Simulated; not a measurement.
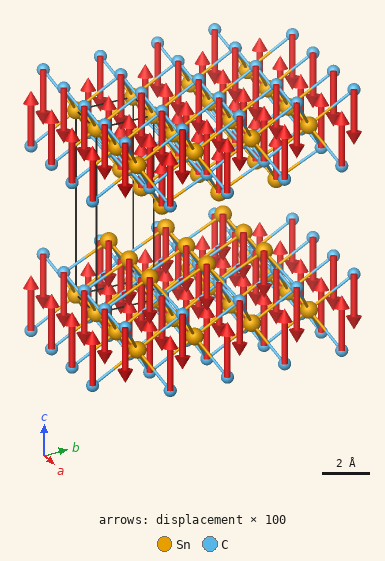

This is a relaxation of crystalline Sn3C2 (built on the A-type sesquioxide_164 type). The starting structure is drawn; red arrows show the displacements (the part carried along by the change of the cell is left out), magnified 100 times.

The picture is a ball-and-stick view of the cell of the calculation, repeated 3 × 3 × 1 with one cell outlined, seen slightly off an axis.

Case: A-type sesquioxide type (P-3m1, No. 164).

Method: DFT PBE, scalar-relativistic, plane waves, PAW.

The input:
```yaml
crystal:
  lattice:
    - [3.4600027986, 0.0, 0.0]
    - [-1.7300013993, 2.9964503208, 0.0]
    - [0.0, 0.0, 8.1600471682]
  atoms:
    - { symbol: Sn, position: [0.0, 0.0, 0.0] }
    - { symbol: Sn, position: [0.3333333333, 0.6666666667, 0.6659599528] }
    - { symbol: Sn, position: [0.6666666667, 0.3333333333, 0.3340400472] }
    - { symbol: C, position: [0.3333333333, 0.6666666667, 0.1779786109] }
    - { symbol: C, position: [0.6666666667, 0.3333333333, 0.8220213891] }
basis:
  ecutwfc: 420
kpoints:
  mp_grid: { grid: [12, 12, 6] }
hamiltonian:
  xc: pbe
scf:
  occupations: { method: gaussian, width: 0.1 }
output:
  forces: true
  stress: true
  eigenvalues: true
  write_density: true
  write_potential: true
  elf: true
  volumetric_format: npy
relax:
  adjacent_minimum: "off"
  f_tol: 0.01
  max_steps: 80
  cell: { stress_tol: 0.05 }
```

Command:
```bash
dft run input.yaml --threads 1 --pin off --max-ram 2560MiB --backend cpu --events-out ev --progress --plain --runs-dir out
```

**What happened in the run?**

After 5 accepted moves (7 points after the start) the energy has fallen by 1.0 meV per atom. Largest force component: 0.076 eV/Å at the start, 0.00054 eV/Å at the end. The pressure goes from 0.33 to 0.01 GPa. The line search rejected the trial step at point 1 of the run, counted from 0. The SCF was repeated once at an unchanged geometry on a basis and grid sized afresh for the cell, which shifted the energy by 0.2 meV per atom at most. The largest moves relative to the cell, 0.024 Å, are those of C4 and C5. C5 goes along +c. Largest moves by element: C 0.024 Å, Sn 0.021 Å. Cell: a = b 3.460 → 3.459 Å (0.0 %), c 8.160 → 8.227 Å (+0.8 %). Volume +0.8 %. Near-neighbour distances that change, for instance: Sn1–C4 2.470 → 2.462 Å, Sn2–C5 2.369 → 2.376 Å. The space group stays P-3m1 (No. 164). Cost: 73 s on 1 thread of Intel(R) Xeon(R) 6975P-C (Granite Rapids), on a shared host, peak memory 0.55 GiB.
